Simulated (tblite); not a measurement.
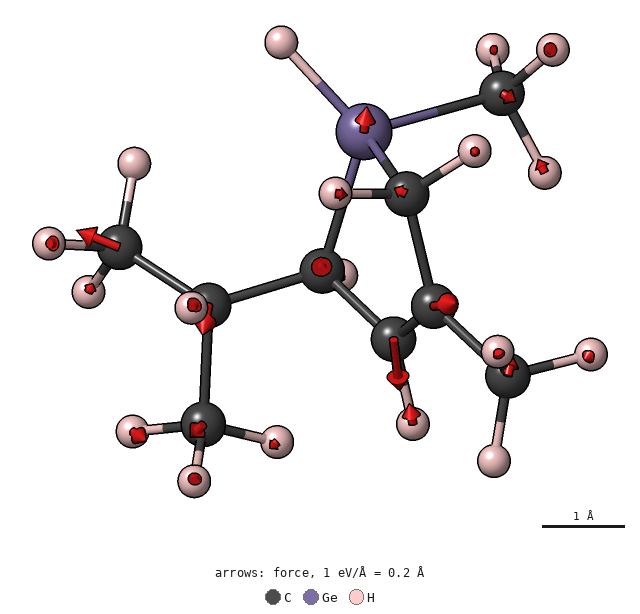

Starting geometry of C$_{9}$H$_{18}$Ge with the computed forces as red arrows. The picture is a ball-and-stick view, seen at a tilt.

All numbers below come from tblite 0.8.0, GFN2-xTB geometry optimisation, gas phase. 

### Is this structure relaxed? If not, where do the atoms go?

It isn't relaxed: the largest force vector, on a C atom, is 4.22 eV/Å. The final displacements have little in common with the starting forces (cosine between the two patterns 0.12). The energy falls by 29.2 kcal/mol in 149 geometry steps. An H atom moves most after the best rigid fit: 1.11 Å. Largest moves by element: H 1.11 Å, C 0.56 Å, Ge 0.16 Å. Some distances before and after: C–Ge 1.901 → 2.007 Å, C–H 1.141 → 1.082 Å, C–C 1.467 → 1.525 Å, C–C 1.482 → 1.537 Å. Among the angles between lasting bonds that change: C–C–C 119.6° → 109.7°, C–Ge–C 104.3° → 113.0°, C–Ge–C 107.8° → 115.0°. Among other motions, torsion angles change about C–C by about 50°, C–C by about 35°, C–C by about 30°.

The GFN2-xTB geometry optimisation behind this (28 atoms in its input) took 3.9 s of wall time on one thread of AMD EPYC, with a peak memory of 0.18 GiB. The host was shared, so the time is rough.
